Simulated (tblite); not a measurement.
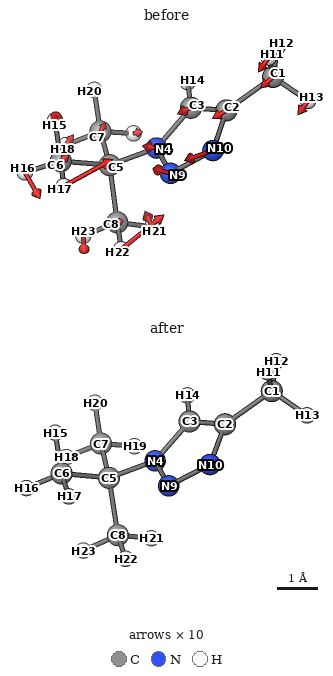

The structure of C7H13N3 before (top) and after (bottom) a relaxation, at one scale. The red arrows give the displacements, magnified 10 times.

Style: ball-and-stick. Shown from a free direction.

All numbers below come from GFN2-xTB geometry optimisation, gas phase (tblite 0.8.0). 

> Summarise the run.

Over 42 geometry steps the energy falls by 0.185 eV. The largest moves after the best rigid fit, 0.15 Å, are those of H17 and H22. Largest moves by element: H 0.15 Å, N 0.10 Å, C 0.05 Å. Near-neighbour distances that change, for instance: N9–N10 1.316 → 1.279 Å, N4–N9 1.362 → 1.328 Å, C2–N10 1.373 → 1.350 Å, C5–C7 1.549 → 1.526 Å. Bond angles that change, for instance: N4–C5–C6 110.5° → 107.5°, C7–C5–C8 107.5° → 110.5°, C1–C2–N10 120.4° → 123.1°.

Cost: the GFN2-xTB geometry optimisation behind this (23 atoms in its input) took 0.28 s (wall time) on one thread of Intel Xeon 6975P-C, with a peak memory of 0.18 GiB. The host was shared with other jobs, which can slow a run.
